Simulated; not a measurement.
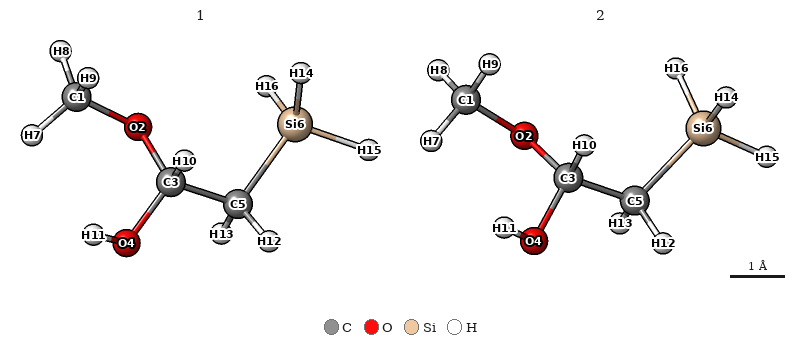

Two geometries of C3H10O2Si, drawn at one scale. One is the start of a relaxation, the other its converged end. Style: ball-and-stick. Shown at a tilt.

Computed with RKS B3LYP-D4/6-31G*. (no spin polarisation; force threshold 0.02 eV/Å; at most 50 steps)

**Which one is relaxed?**

Structure 1 is the relaxed one. The run was meant to prepare an end point of a later path (hydrogen shift) calculation, from a guessed geometry; whether the relaxed structure still is that end point isn't judged here. After 10 accepted moves (11 points after the start) the energy has fallen by 8.48 kcal/mol. Largest force component: 2.5 eV/Å at the start, 0.011 eV/Å at the end. The line search rejected the trial step at point 8 of the run, counted from 0. The atom that moves furthest after the best rigid fit is H14 (0.71 Å). Largest moves by element: H 0.71 Å, O 0.35 Å, Si 0.22 Å, C 0.21 Å. Some distances before and after: C1–O2 1.476 → 1.413 Å, C5–H13 1.148 → 1.097 Å, O4–H11 0.919 → 0.969 Å, C3–H10 1.146 → 1.106 Å. Bond angles that change, for instance: H7–C1–H9 115.4° → 109.1°, Si6–C5–H12 105.6° → 110.5°, O2–C1–H7 107.8° → 111.7°. Among other motions, groups turn about C3–C5 by about 25°. The run took 42 s on 2 threads of Arm Neoverse V2, with other jobs on the host, peak memory 0.28 GiB.
